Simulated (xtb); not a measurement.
# GFN0-xTB run of C6H9 (SMILES [CH2]CC(C)=C=C)

What is the electronic atomisation energy of C6H9 at GFN0-xTB? 

Program for the calculation: xtb 6.7.1.

6 further runs of the same task are left out: 6 set aside as unsound or not needed.

### 1 Starting point

The species is C6H9 (15 atoms), meant as a doublet with charge 0. As SMILES, `[CH2]CC(C)=C=C`. Geometry: relaxed at GFN2-xTB. This is one conformer, not always the lowest.

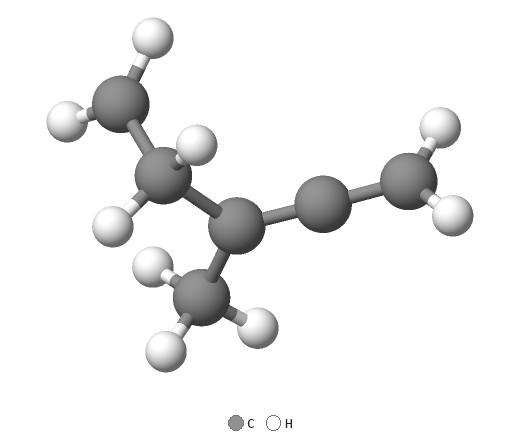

The structure, seen from a chosen angle (carbon grey, hydrogen white).

### 2 Energy and gradient at GFN0-xTB

The input, coord:

```
$coord angs
     0.2844700    -2.0711700    -0.3535100  C
     0.9392700    -0.9304000     0.2974600  C
     0.1503400     0.3467900    -0.0360400  C
     0.4104200     0.9402300    -1.3892100  C
    -0.7058000     0.8333900     0.8081900  C
    -1.5390300     1.2975900     1.6873000  C
    -0.5449500    -2.5559600     0.1227900  H
     0.4633600    -2.2837800    -1.3909300  H
     0.9530300    -1.0552900     1.3814600  H
     1.9599800    -0.7954000    -0.0688400  H
     0.1910400     0.2122900    -2.1689500  H
    -0.2066100     1.8212800    -1.5484100  H
     1.4594100     1.2245800    -1.4766800  H
    -1.2425200     2.0288500     2.4238300  H
    -2.5724200     0.9870100     1.7115400  H
$end
```

Run with:

```
$ xtb coord --chrg 0 --uhf 1 --gfn 0 --grad --json > xtb.out 2> xtb.err
```

Output:

```text
* xtb version 6.7.1
[...]
          :  # basis functions                  42          :
[...]
          :  # electrons                        33          :
[...]
 Zeroth order Hamiltonian       ...        0 min,  0.000 sec ( 11.803%)
[...]
         ::                     SUMMARY                     ::
         :::::::::::::::::::::::::::::::::::::::::::::::::::::
         :: total energy             -17.549814157747 Eh    ::
         :: gradient norm              0.016395938377 Eh/a0 ::
         :: HOMO-LUMO gap              3.113982562400 eV    ::
         ::.................................................::
         :: H0 energy                -17.862625645203 Eh    ::
         :: repulsion energy           0.342353521927 Eh    ::
         :: electrostat energy        -0.025218894415 Eh    ::
         :: -> Gsolv                   0.000000000000 Eh    ::
         ::    -> Gsasa                0.000000000000 Eh    ::
         ::    -> Gshift               0.000000000000 Eh    ::
         :: dispersion energy         -0.004323140056 Eh    ::
         :: short-range corr.          0.000000000000 Eh    ::
         :: add. restraining           0.000000000000 Eh    ::
         :: total charge              -0.000000000000 e     ::
         :::::::::::::::::::::::::::::::::::::::::::::::::::::
[...]
        17        1.0000           -0.3601866              -9.8012 (HOMO)
        18                         -0.2457499              -6.6872 (LUMO)
[...]
     #   Z          covCN         q      C6AA      α(0)
     1   6 C        2.840    -0.409    42.284    10.623
     2   6 C        3.809    -0.029    23.605     7.001
     3   6 C        2.942     0.073    27.796     8.620
     4   6 C        3.759    -0.358    31.502     8.098
     5   6 C        1.975    -0.102    34.457     9.468
     6   6 C        2.833    -0.285    37.809    10.044
     7   1 H        0.926     0.167     1.283     1.771
     8   1 H        0.926     0.158     1.336     1.807
     9   1 H        0.924     0.077     2.007     2.216
    10   1 H        0.924     0.065     2.140     2.288
    11   1 H        0.925     0.122     1.594     1.974
    12   1 H        0.925     0.131     1.527     1.932
    13   1 H        0.924     0.114     1.666     2.019
    14   1 H        0.926     0.137     1.484     1.905
[...]
     #   Z sym  total        # sym  WBO       # sym  WBO       # sym  WBO
 ---------------------------------------------------------------------------
     1   6 C    3.269 --     2 C    1.108     7 H    0.987     8 H    0.987
     2   6 C    3.988 --     1 C    1.108     9 H    0.968    10 H    0.964
                             3 C    0.891
     3   6 C    3.958 --     5 C    1.911     4 C    0.994     2 C    0.891
     4   6 C    3.979 --     3 C    0.994    12 H    0.978    13 H    0.971
                            11 H    0.970
     5   6 C    3.951 --     6 C    1.930     3 C    1.911
     6   6 C    3.981 --     5 C    1.930    14 H    0.955    15 H    0.955
     7   1 H    0.989 --     1 C    0.987
     8   1 H    0.988 --     1 C    0.987
     9   1 H    0.986 --     2 C    0.968
    10   1 H    0.984 --     2 C    0.964
    11   1 H    0.984 --     4 C    0.970
[...]
          | TOTAL ENERGY              -17.549814157747 Eh   |
          | GRADIENT NORM               0.016395938377 Eh/α |
          | HOMO-LUMO GAP               3.113982562400 eV   |
           -------------------------------------------------
[...]
```

Standard error:

```text
normal termination of xtb
```

It took 0.038 s on 1 thread of Intel Xeon Platinum 8559C (Emerald Rapids), shared host.

### 3 The C atom: the energy at GFN0-xTB

The input, input.xyz:

```xyz
1
start
C      0.00000000     0.00000000     0.00000000
```

Run the same way, it converges to -1.87986 Eh (log not shown).

### 4 The H atom: the energy at GFN0-xTB

The input, .CHRG:

```
0
```

The input, .UHF:

```
1
```

The input, input.xyz:

```xyz
1

H      0.00000000     0.00000000     0.00000000
```

Run the same way, it converges to -0.43814 Eh (log not shown).

### 5 Results

Level: GFN0-xTB.

| quantity | value |
| --- | --- |
| molecule: total energy | -17.54981 Eh |
| molecule: dipole moment | 0.73 D |
| molecule: HOMO energy (partly filled) | -9.80 eV |
| molecule: LUMO energy | -6.69 eV |
| molecule: dispersion energy | -11.35 kJ/mol |
| molecule: largest force on an atom | 0.511 eV/Å |
| molecule: mean polarisability (D4 model) | 71.7 bohr³ |
| C atom: total energy | -1.87986 Eh |
| C atom: dipole moment | 0.00 D |
| C atom: HOMO energy (partly filled) | -9.80 eV |
| C atom: LUMO energy | -9.80 eV |
| C atom: mean polarisability (D4 model) | 12.3 bohr³ |
| H atom: total energy | -0.43814 Eh |
| H atom: dipole moment | 0.00 D |
| H atom: HOMO energy (partly filled) | -11.92 eV |
| H atom: mean polarisability (D4 model) | 5.0 bohr³ |
| electronic atomisation energy | 63.332 eV |

The method runs without spin polarisation, so open shells lack the exchange term that lowers high spin: such energies come out too high. The largest force (molecule) is 0.51 eV/Å: the shape isn't a stationary point for this species at this level. Taking the molecule apart into free atoms costs 63.33 eV (1460 kcal/mol), before zero-point energy and without spin-orbit coupling. Tight-binding and semi-empirical models aren't fitted to free atoms, so this value can be far from the true one.
